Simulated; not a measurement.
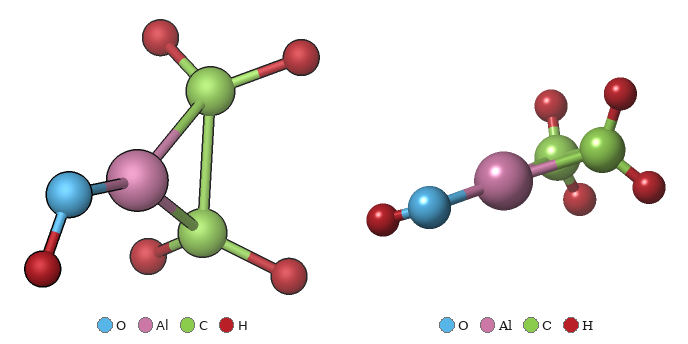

Source: calculation with the program.

The same structure drawn twice, from different directions.

What does the picture show?

The molecule is C2H5AlO. This geometry has Cs symmetry. Coordination, clear cases only: 1 O bent.

The PBE0-D4/def2-TZVP run behind this (9 atoms in its input) needed 28 s of wall time on 2 threads of Arm Neoverse V1. The host was shared, and the program was a development build.
